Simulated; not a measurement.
Run report: C3H2Se, molecular dynamics (part 1 of 3)

- system: C3H2Se
- method: UKS B3LYP-D4/def2-SVP

It belongs to a series of runs on one base structure; here: dynamics from the highest image of the converged band. Figures and captions count atoms from 1; the log counts them from 0 in places.

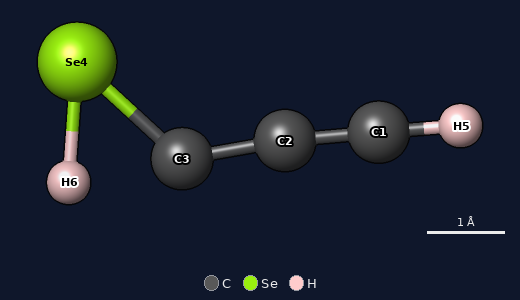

The input geometry (ball-and-stick view, seen on its broad side; atoms are numbered from 1 in the order of the input). Bond lengths as drawn: C–C 1.23 to 1.37 Å, C–H 1.07 Å, C–Se 1.87 Å and H–Se 1.58 Å.

## The input
```yaml
crystal:
  periodic: [false, false, false]
  atoms:
    - { symbol: C, position_ang: [0.351067, 1.450173, -0.986021] }
    - { symbol: C, position_ang: [0.190904, 0.469719, -0.257939] }
    - { symbol: C, position_ang: [0.112641, -0.588567, 0.603226] }
    - { symbol: Se, position_ang: [-1.222219, -1.890332, 0.6769] }
    - { symbol: H, position_ang: [0.500053, 2.307463, -1.615528] }
    - { symbol: H, position_ang: [0.067552, -1.748445, 1.579362] }
magnetization:
  spin_polarized: true
basis:
  gaussian: { orbitals: def2-SVP }
hamiltonian:
  xc: b3lyp
  dispersion: d4
md:
  timestep: 0.5
  n_steps: 200
  ensemble: nve
  temperature: 100.0
  initial_velocities: maxwell_boltzmann
  seed: 9113
```

Machine: 2 threads of Intel Xeon (Granite Rapids), 16 GiB of memory available, shared host.

Command:
```bash
dft run input.yaml --threads 2 --pin off --max-ram 3072MiB --backend cpu --events-out ev --progress --plain --runs-dir out
```

## Log
```
Engine: dft, x86_64-unknown-linux-gnu
Functional definition: B3LYP
  parameter a0 = 0.2
  parameter ax = 0.72
  parameter ac = 0.81
  exchange = (1 - a0 - ax)*slater_x + ax*b88_x + a0*exact_x
  correlation = (1 - ac)*vwn_rpa_c + ac*lyp_c
935 factors; integrals over basis functions are off by at most 2.8e-4 eV
mean field evaluation 1: about -68464.6738 eV, gradient 4.5e1 eV
mean field evaluation 2: about -68392.0864 eV, gradient 1.1e2 eV
mean field evaluation 4: about -68473.5383 eV, gradient 2.7e1 eV
mean field evaluation 8: about -68477.7253 eV, gradient 4.6e-1 eV
mean field evaluation 16: about -68477.7473 eV, gradient 7.4e-5 eV
mean field evaluation 32: about -68477.7570 eV, gradient 1.4e-5 eV
mean field -68477.75699221 eV, -2516.5111535729 hartree, gradient 1.4e-5 eV, S^2 0.211076; 3 other end points of the search recorded, 0 dependent functions left out
the calculation of the forces begins
reference -68477.75719409 eV, -2516.5111609917 hartree; 27, 27 occupied and 57, 57 virtual orbitals, 935 factors
md step     0: t =     0.00 fs  T =   100.0 K  F+E_penalty+E_count = -68477.96020004 eV  E_kin = 0.051704 eV  conserved = -68477.90849604 eV  (92 SCF iters)
these checks for a lower state are left out or cut short: starts, cluster_reference, orbital_swaps, neighbouring_geometries, increment
935 factors; integrals over basis functions are off by at most 2.8e-4 eV
mean field -68477.75618695 eV, -2516.5111239802 hartree, gradient 1.5e-5 eV, S^2 0.218020; 0 other end points of the search recorded, 0 dependent functions left out
the calculation of the forces begins
reference -68477.75638863 eV, -2516.5111313918 hartree; 27, 27 occupied and 57, 57 virtual orbitals, 935 factors
md step     1: t =     0.50 fs  T =    98.5 K  F+E_penalty+E_count = -68477.95942203 eV  E_kin = 0.050938 eV  conserved = -68477.90848401 eV  (44 SCF iters)
[... from here on the SCF iterations and repeated set-up lines of each step are left out, up to the last step ...]
md step     2: t =     1.00 fs  T =    94.5 K  F+E_penalty+E_count = -68477.95728896 eV  E_kin = 0.048840 eV  conserved = -68477.90844876 eV  (44 SCF iters)
md step     3: t =     1.50 fs  T =    88.9 K  F+E_penalty+E_count = -68477.95435580 eV  E_kin = 0.045954 eV  conserved = -68477.90840178 eV  (40 SCF iters)
md step     4: t =     2.00 fs  T =    83.2 K  F+E_penalty+E_count = -68477.95135837 eV  E_kin = 0.042999 eV  conserved = -68477.90835926 eV  (41 SCF iters)
md step     5: t =     2.50 fs  T =    78.6 K  F+E_penalty+E_count = -68477.94896416 eV  E_kin = 0.040630 eV  conserved = -68477.90833454 eV  (42 SCF iters)
md step     6: t =     3.00 fs  T =    75.9 K  F+E_penalty+E_count = -68477.94756343 eV  E_kin = 0.039231 eV  conserved = -68477.90833264 eV  (40 SCF iters)
md step     7: t =     3.50 fs  T =    75.1 K  F+E_penalty+E_count = -68477.94719305 eV  E_kin = 0.038845 eV  conserved = -68477.90834796 eV  (41 SCF iters)
md step     8: t =     4.00 fs  T =    75.9 K  F+E_penalty+E_count = -68477.94762131 eV  E_kin = 0.039253 eV  conserved = -68477.90836826 eV  (40 SCF iters)
md step     9: t =     4.50 fs  T =    77.7 K  F+E_penalty+E_count = -68477.94853501 eV  E_kin = 0.040153 eV  conserved = -68477.90838152 eV  (40 SCF iters)
md step    10: t =     5.00 fs  T =    80.0 K  F+E_penalty+E_count = -68477.94972554 eV  E_kin = 0.041344 eV  conserved = -68477.90838159 eV  (39 SCF iters)
md step    11: t =     5.50 fs  T =    82.8 K  F+E_penalty+E_count = -68477.95118704 eV  E_kin = 0.042818 eV  conserved = -68477.90836951 eV  (40 SCF iters)
md step    12: t =     6.00 fs  T =    86.5 K  F+E_penalty+E_count = -68477.95310030 eV  E_kin = 0.044748 eV  conserved = -68477.90835247 eV  (40 SCF iters)
md step    13: t =     6.50 fs  T =    91.7 K  F+E_penalty+E_count = -68477.95572973 eV  E_kin = 0.047392 eV  conserved = -68477.90833819 eV  (40 SCF iters)
md step    14: t =     7.00 fs  T =    98.6 K  F+E_penalty+E_count = -68477.95930106 eV  E_kin = 0.050969 eV  conserved = -68477.90833176 eV  (40 SCF iters)
md step    15: t =     7.50 fs  T =   107.5 K  F+E_penalty+E_count = -68477.96391903 eV  E_kin = 0.055585 eV  conserved = -68477.90833389 eV  (39 SCF iters)
md step    16: t =     8.00 fs  T =   118.4 K  F+E_penalty+E_count = -68477.96956194 eV  E_kin = 0.061223 eV  conserved = -68477.90833902 eV  (40 SCF iters)
md step    17: t =     8.50 fs  T =   131.2 K  F+E_penalty+E_count = -68477.97616675 eV  E_kin = 0.067829 eV  conserved = -68477.90833785 eV  (41 SCF iters)
md step    18: t =     9.00 fs  T =   145.9 K  F+E_penalty+E_count = -68477.98378029 eV  E_kin = 0.075461 eV  conserved = -68477.90831896 eV  (41 SCF iters)
md step    19: t =     9.50 fs  T =   163.4 K  F+E_penalty+E_count = -68477.99273830 eV  E_kin = 0.084465 eV  conserved = -68477.90827354 eV  (48 SCF iters)
md step    20: t =    10.00 fs  T =   184.9 K  F+E_penalty+E_count = -68478.00381045 eV  E_kin = 0.095612 eV  conserved = -68477.90819804 eV  (48 SCF iters)
md step    21: t =    10.50 fs  T =   213.1 K  F+E_penalty+E_count = -68478.01825627 eV  E_kin = 0.110159 eV  conserved = -68477.90809757 eV  (51 SCF iters)
md step    22: t =    11.00 fs  T =   251.0 K  F+E_penalty+E_count = -68478.03774882 eV  E_kin = 0.129763 eV  conserved = -68477.90798586 eV  (48 SCF iters)
md step    23: t =    11.50 fs  T =   302.3 K  F+E_penalty+E_count = -68478.06416585 eV  E_kin = 0.156283 eV  conserved = -68477.90788255 eV  (47 SCF iters)
md step    24: t =    12.00 fs  T =   370.4 K  F+E_penalty+E_count = -68478.09929387 eV  E_kin = 0.191487 eV  conserved = -68477.90780733 eV  (47 SCF iters, 3 dispersion substeps)
md step    25: t =    12.50 fs  T =   457.9 K  F+E_penalty+E_count = -68478.14452790 eV  E_kin = 0.236752 eV  conserved = -68477.90777602 eV  (46 SCF iters, 3 dispersion substeps)
md step    26: t =    13.00 fs  T =   566.4 K  F+E_penalty+E_count = -68478.20063795 eV  E_kin = 0.292841 eV  conserved = -68477.90779727 eV  (46 SCF iters, 3 dispersion substeps)
md step    27: t =    13.50 fs  T =   695.8 K  F+E_penalty+E_count = -68478.26764324 eV  E_kin = 0.359770 eV  conserved = -68477.90787338 eV  (43 SCF iters, 3 dispersion substeps)
md step    28: t =    14.00 fs  T =   844.8 K  F+E_penalty+E_count = -68478.34478033 eV  E_kin = 0.436778 eV  conserved = -68477.90800276 eV  (43 SCF iters, 3 dispersion substeps)
md step    29: t =    14.50 fs  T =  1010.3 K  F+E_penalty+E_count = -68478.43052652 eV  E_kin = 0.522345 eV  conserved = -68477.90818168 eV  (43 SCF iters, 3 dispersion substeps)
md step    30: t =    15.00 fs  T =  1188.0 K  F+E_penalty+E_count = -68478.52264882 eV  E_kin = 0.614244 eV  conserved = -68477.90840490 eV  (42 SCF iters, 3 dispersion substeps)
md step    31: t =    15.50 fs  T =  1372.4 K  F+E_penalty+E_count = -68478.61827307 eV  E_kin = 0.709610 eV  conserved = -68477.90866320 eV  (40 SCF iters, 3 dispersion substeps)
md step    32: t =    16.00 fs  T =  1557.0 K  F+E_penalty+E_count = -68478.71399939 eV  E_kin = 0.805056 eV  conserved = -68477.90894373 eV  (40 SCF iters, 3 dispersion substeps)
md step    33: t =    16.50 fs  T =  1734.6 K  F+E_penalty+E_count = -68478.80607784 eV  E_kin = 0.896848 eV  conserved = -68477.90923028 eV  (42 SCF iters, 3 dispersion substeps)
md step    34: t =    17.00 fs  T =  1897.6 K  F+E_penalty+E_count = -68478.89064449 eV  E_kin = 0.981141 eV  conserved = -68477.90950314 eV  (42 SCF iters, 3 dispersion substeps)
md step    35: t =    17.50 fs  T =  2039.1 K  F+E_penalty+E_count = -68478.96401755 eV  E_kin = 1.054278 eV  conserved = -68477.90973922 eV  (42 SCF iters, 3 dispersion substeps)
md step    36: t =    18.00 fs  T =  2152.9 K  F+E_penalty+E_count = -68479.02303965 eV  E_kin = 1.113123 eV  conserved = -68477.90991659 eV  (42 SCF iters, 3 dispersion substeps)
md step    37: t =    18.50 fs  T =  2234.6 K  F+E_penalty+E_count = -68479.06540709 eV  E_kin = 1.155389 eV  conserved = -68477.91001781 eV  (44 SCF iters, 3 dispersion substeps)
md step    38: t =    19.00 fs  T =  2282.0 K  F+E_penalty+E_count = -68479.08993169 eV  E_kin = 1.179899 eV  conserved = -68477.91003228 eV  (44 SCF iters, 3 dispersion substeps)
md step    39: t =    19.50 fs  T =  2295.2 K  F+E_penalty+E_count = -68479.09668645 eV  E_kin = 1.186724 eV  conserved = -68477.90996290 eV  (44 SCF iters, 3 dispersion substeps)
md step    40: t =    20.00 fs  T =  2276.7 K  F+E_penalty+E_count = -68479.08696315 eV  E_kin = 1.177138 eV  conserved = -68477.90982521 eV  (42 SCF iters, 3 dispersion substeps)
md step    41: t =    20.50 fs  T =  2230.8 K  F+E_penalty+E_count = -68479.06303308 eV  E_kin = 1.153388 eV  conserved = -68477.90964477 eV  (90 SCF iters, 3 dispersion substeps)
md step    42: t =    21.00 fs  T =  2162.9 K  F+E_penalty+E_count = -68479.02774809 eV  E_kin = 1.118293 eV  conserved = -68477.90945514 eV  (44 SCF iters, 3 dispersion substeps)
md step    43: t =    21.50 fs  T =  2078.7 K  F+E_penalty+E_count = -68478.98405637 eV  E_kin = 1.074774 eV  conserved = -68477.90928225 eV  (45 SCF iters, 3 dispersion substeps)
md step    44: t =    22.00 fs  T =  1983.3 K  F+E_penalty+E_count = -68478.93459455 eV  E_kin = 1.025451 eV  conserved = -68477.90914368 eV  (45 SCF iters, 3 dispersion substeps)
md step    45: t =    22.50 fs  T =  1880.7 K  F+E_penalty+E_count = -68478.88143733 eV  E_kin = 0.972396 eV  conserved = -68477.90904164 eV  (46 SCF iters, 3 dispersion substeps)
md step    46: t =    23.00 fs  T =  1773.8 K  F+E_penalty+E_count = -68478.82606900 eV  E_kin = 0.917102 eV  conserved = -68477.90896685 eV  (45 SCF iters, 3 dispersion substeps)
md step    47: t =    23.50 fs  T =  1664.5 K  F+E_penalty+E_count = -68478.76952814 eV  E_kin = 0.860621 eV  conserved = -68477.90890722 eV  (44 SCF iters, 3 dispersion substeps)
md step    48: t =    24.00 fs  T =  1554.5 K  F+E_penalty+E_count = -68478.71260615 eV  E_kin = 0.803754 eV  conserved = -68477.90885243 eV  (47 SCF iters, 3 dispersion substeps)
md step    49: t =    24.50 fs  T =  1445.2 K  F+E_penalty+E_count = -68478.65600556 eV  E_kin = 0.747206 eV  conserved = -68477.90879990 eV  (47 SCF iters, 3 dispersion substeps)
md step    50: t =    25.00 fs  T =  1337.7 K  F+E_penalty+E_count = -68478.60039186 eV  E_kin = 0.691639 eV  conserved = -68477.90875321 eV  (48 SCF iters, 3 dispersion substeps)
md step    51: t =    25.50 fs  T =  1233.2 K  F+E_penalty+E_count = -68478.54634374 eV  E_kin = 0.637625 eV  conserved = -68477.90871887 eV  (47 SCF iters, 3 dispersion substeps)
md step    52: t =    26.00 fs  T =  1132.5 K  F+E_penalty+E_count = -68478.49425154 eV  E_kin = 0.585548 eV  conserved = -68477.90870371 eV  (48 SCF iters, 3 dispersion substeps)
md step    53: t =    26.50 fs  T =  1035.7 K  F+E_penalty+E_count = -68478.44421944 eV  E_kin = 0.535509 eV  conserved = -68477.90871072 eV  (49 SCF iters, 3 dispersion substeps)
md step    54: t =    27.00 fs  T =   942.4 K  F+E_penalty+E_count = -68478.39602094 eV  E_kin = 0.487283 eV  conserved = -68477.90873773 eV  (48 SCF iters, 3 dispersion substeps)
md step    55: t =    27.50 fs  T =   851.7 K  F+E_penalty+E_count = -68478.34913596 eV  E_kin = 0.440358 eV  conserved = -68477.90877752 eV  (47 SCF iters, 3 dispersion substeps)
md step    56: t =    28.00 fs  T =   762.1 K  F+E_penalty+E_count = -68478.30287666 eV  E_kin = 0.394060 eV  conserved = -68477.90881695 eV  (48 SCF iters, 3 dispersion substeps)
md step    57: t =    28.50 fs  T =   672.6 K  F+E_penalty+E_count = -68478.25659683 eV  E_kin = 0.347755 eV  conserved = -68477.90884150 eV  (47 SCF iters, 3 dispersion substeps)
md step    58: t =    29.00 fs  T =   582.4 K  F+E_penalty+E_count = -68478.20994491 eV  E_kin = 0.301111 eV  conserved = -68477.90883409 eV  (47 SCF iters, 3 dispersion substeps)
md step    59: t =    29.50 fs  T =   491.9 K  F+E_penalty+E_count = -68478.16313577 eV  E_kin = 0.254356 eV  conserved = -68477.90877929 eV  (45 SCF iters, 3 dispersion substeps)
md step    60: t =    30.00 fs  T =   403.3 K  F+E_penalty+E_count = -68478.11719386 eV  E_kin = 0.208528 eV  conserved = -68477.90866581 eV  (47 SCF iters, 3 dispersion substeps)
md step    61: t =    30.50 fs  T =   320.4 K  F+E_penalty+E_count = -68478.07412384 eV  E_kin = 0.165635 eV  conserved = -68477.90848855 eV  (47 SCF iters, 3 dispersion substeps)
md step    62: t =    31.00 fs  T =   248.9 K  F+E_penalty+E_count = -68478.03696212 eV  E_kin = 0.128709 eV  conserved = -68477.90825295 eV  (47 SCF iters, 3 dispersion substeps)
md step    63: t =    31.50 fs  T =   196.6 K  F+E_penalty+E_count = -68478.00964656 eV  E_kin = 0.101665 eV  conserved = -68477.90798106 eV  (47 SCF iters, 3 dispersion substeps)
md step    64: t =    32.00 fs  T =   172.0 K  F+E_penalty+E_count = -68477.99662651 eV  E_kin = 0.088911 eV  conserved = -68477.90771551 eV  (45 SCF iters, 3 dispersion substeps)
md step    65: t =    32.50 fs  T =   183.1 K  F+E_penalty+E_count = -68478.00216328 eV  E_kin = 0.094647 eV  conserved = -68477.90751676 eV  (38 SCF iters, 3 dispersion substeps)
md step    66: t =    33.00 fs  T =   235.8 K  F+E_penalty+E_count = -68478.02938046 eV  E_kin = 0.121931 eV  conserved = -68477.90744952 eV  (38 SCF iters, 3 dispersion substeps)
md step    67: t =    33.50 fs  T =   332.2 K  F+E_penalty+E_count = -68478.07929681 eV  E_kin = 0.171740 eV  conserved = -68477.90755635 eV  (39 SCF iters, 3 dispersion substeps)
md step    68: t =    34.00 fs  T =   468.8 K  F+E_penalty+E_count = -68478.15021651 eV  E_kin = 0.242381 eV  conserved = -68477.90783593 eV  (47 SCF iters, 3 dispersion substeps)
md step    69: t =    34.50 fs  T =   637.4 K  F+E_penalty+E_count = -68478.23778750 eV  E_kin = 0.329547 eV  conserved = -68477.90824032 eV  (46 SCF iters, 3 dispersion substeps)
md step    70: t =    35.00 fs  T =   826.0 K  F+E_penalty+E_count = -68478.33576384 eV  E_kin = 0.427073 eV  conserved = -68477.90869125 eV  (46 SCF iters, 3 dispersion substeps)
md step    71: t =    35.50 fs  T =  1021.4 K  F+E_penalty+E_count = -68478.43719718 eV  E_kin = 0.528085 eV  conserved = -68477.90911206 eV  (46 SCF iters, 3 dispersion substeps)
md step    72: t =    36.00 fs  T =  1211.1 K  F+E_penalty+E_count = -68478.53561236 eV  E_kin = 0.626164 eV  conserved = -68477.90944844 eV  (46 SCF iters, 3 dispersion substeps)
md step    73: t =    36.50 fs  T =  1385.1 K  F+E_penalty+E_count = -68478.62583458 eV  E_kin = 0.716156 eV  conserved = -68477.90967878 eV  (46 SCF iters, 3 dispersion substeps)
md step    74: t =    37.00 fs  T =  1536.7 K  F+E_penalty+E_count = -68478.70433444 eV  E_kin = 0.794529 eV  conserved = -68477.90980593 eV  (44 SCF iters, 3 dispersion substeps)
md step    75: t =    37.50 fs  T =  1662.1 K  F+E_penalty+E_count = -68478.76919306 eV  E_kin = 0.859348 eV  conserved = -68477.90984539 eV  (45 SCF iters, 3 dispersion substeps)
md step    76: t =    38.00 fs  T =  1760.1 K  F+E_penalty+E_count = -68478.81987234 eV  E_kin = 0.910057 eV  conserved = -68477.90981563 eV  (48 SCF iters, 3 dispersion substeps)
md step    77: t =    38.50 fs  T =  1832.0 K  F+E_penalty+E_count = -68478.85692898 eV  E_kin = 0.947194 eV  conserved = -68477.90973505 eV  (48 SCF iters, 3 dispersion substeps)
md step    78: t =    39.00 fs  T =  1880.2 K  F+E_penalty+E_count = -68478.88173911 eV  E_kin = 0.972121 eV  conserved = -68477.90961833 eV  (49 SCF iters, 3 dispersion substeps)
md step    79: t =    39.50 fs  T =  1908.5 K  F+E_penalty+E_count = -68478.89625298 eV  E_kin = 0.986770 eV  conserved = -68477.90948276 eV  (50 SCF iters, 3 dispersion substeps)
md step    80: t =    40.00 fs  T =  1921.3 K  F+E_penalty+E_count = -68478.90272962 eV  E_kin = 0.993384 eV  conserved = -68477.90934562 eV  (50 SCF iters, 3 dispersion substeps)
md step    81: t =    40.50 fs  T =  1922.9 K  F+E_penalty+E_count = -68478.90345168 eV  E_kin = 0.994226 eV  conserved = -68477.90922555 eV  (83 SCF iters, 3 dispersion substeps)
md step    82: t =    41.00 fs  T =  1917.3 K  F+E_penalty+E_count = -68478.90043629 eV  E_kin = 0.991299 eV  conserved = -68477.90913716 eV  (50 SCF iters, 3 dispersion substeps)
md step    83: t =    41.50 fs  T =  1907.3 K  F+E_penalty+E_count = -68478.89521166 eV  E_kin = 0.986126 eV  conserved = -68477.90908549 eV  (47 SCF iters, 3 dispersion substeps)
md step    84: t =    42.00 fs  T =  1894.8 K  F+E_penalty+E_count = -68478.88873711 eV  E_kin = 0.979672 eV  conserved = -68477.90906481 eV  (50 SCF iters, 3 dispersion substeps)
md step    85: t =    42.50 fs  T =  1880.8 K  F+E_penalty+E_count = -68478.88148698 eV  E_kin = 0.972424 eV  conserved = -68477.90906325 eV  (50 SCF iters, 3 dispersion substeps)
md step    86: t =    43.00 fs  T =  1865.6 K  F+E_penalty+E_count = -68478.87363349 eV  E_kin = 0.964565 eV  conserved = -68477.90906852 eV  (45 SCF iters, 3 dispersion substeps)
md step    87: t =    43.50 fs  T =  1849.3 K  F+E_penalty+E_count = -68478.86523271 eV  E_kin = 0.956158 eV  conserved = -68477.90907456 eV  (45 SCF iters, 3 dispersion substeps)
md step    88: t =    44.00 fs  T =  1832.0 K  F+E_penalty+E_count = -68478.85631529 eV  E_kin = 0.947231 eV  conserved = -68477.90908449 eV  (45 SCF iters, 3 dispersion substeps)
md step    89: t =    44.50 fs  T =  1813.6 K  F+E_penalty+E_count = -68478.84683005 eV  E_kin = 0.937719 eV  conserved = -68477.90911102 eV  (45 SCF iters, 3 dispersion substeps)
md step    90: t =    45.00 fs  T =  1793.4 K  F+E_penalty+E_count = -68478.83644828 eV  E_kin = 0.927276 eV  conserved = -68477.90917195 eV  (45 SCF iters, 3 dispersion substeps)
md step    91: t =    45.50 fs  T =  1769.7 K  F+E_penalty+E_count = -68478.82428251 eV  E_kin = 0.914995 eV  conserved = -68477.90928760 eV  (44 SCF iters, 3 dispersion substeps)
md step    92: t =    46.00 fs  T =  1739.0 K  F+E_penalty+E_count = -68478.80858253 eV  E_kin = 0.899109 eV  conserved = -68477.90947330 eV  (47 SCF iters, 3 dispersion substeps)
md step    93: t =    46.50 fs  T =  1695.8 K  F+E_penalty+E_count = -68478.78651715 eV  E_kin = 0.876784 eV  conserved = -68477.90973300 eV  (47 SCF iters, 3 dispersion substeps)
md step    94: t =    47.00 fs  T =  1632.6 K  F+E_penalty+E_count = -68478.75416913 eV  E_kin = 0.844123 eV  conserved = -68477.91004625 eV  (45 SCF iters, 3 dispersion substeps)
md step    95: t =    47.50 fs  T =  1540.6 K  F+E_penalty+E_count = -68478.70691257 eV  E_kin = 0.796556 eV  conserved = -68477.91035696 eV  (47 SCF iters, 3 dispersion substeps)
md step    96: t =    48.00 fs  T =  1411.4 K  F+E_penalty+E_count = -68478.64033894 eV  E_kin = 0.729773 eV  conserved = -68477.91056628 eV  (44 SCF iters, 3 dispersion substeps)
md step    97: t =    48.50 fs  T =  1240.3 K  F+E_penalty+E_count = -68478.55182917 eV  E_kin = 0.641292 eV  conserved = -68477.91053680 eV  (41 SCF iters, 3 dispersion substeps)
md step    98: t =    49.00 fs  T =  1029.9 K  F+E_penalty+E_count = -68478.44262690 eV  E_kin = 0.532489 eV  conserved = -68477.91013761 eV  (45 SCF iters, 3 dispersion substeps)
md step    99: t =    49.50 fs  T =   793.8 K  F+E_penalty+E_count = -68478.31973111 eV  E_kin = 0.410408 eV  conserved = -68477.90932329 eV  (47 SCF iters, 3 dispersion substeps)
md step   100: t =    50.00 fs  T =   557.3 K  F+E_penalty+E_count = -68478.19639564 eV  E_kin = 0.288170 eV  conserved = -68477.90822528 eV  (46 SCF iters, 3 dispersion substeps)
md step   101: t =    50.50 fs  T =   353.5 K  F+E_penalty+E_count = -68478.08994630 eV  E_kin = 0.182772 eV  conserved = -68477.90717451 eV  (46 SCF iters, 3 dispersion substeps)
md step   102: t =    51.00 fs  T =   213.0 K  F+E_penalty+E_count = -68478.01670416 eV  E_kin = 0.110130 eV  conserved = -68477.90657431 eV  (46 SCF iters, 3 dispersion substeps)
md step   103: t =    51.50 fs  T =   153.3 K  F+E_penalty+E_count = -68477.98593177 eV  E_kin = 0.079263 eV  conserved = -68477.90666905 eV  (40 SCF iters, 3 dispersion substeps)
md step   104: t =    52.00 fs  T =   171.8 K  F+E_penalty+E_count = -68477.99618968 eV  E_kin = 0.088811 eV  conserved = -68477.90737825 eV  (46 SCF iters, 3 dispersion substeps)
```

Time and hardware: the B3LYP-D4/def2-SVP dynamics run behind this (6 atoms in its input) took 5.2 min on 2 threads of Intel Xeon 6975P-C (Granite Rapids). The machine was shared with other jobs. The program was a development build.
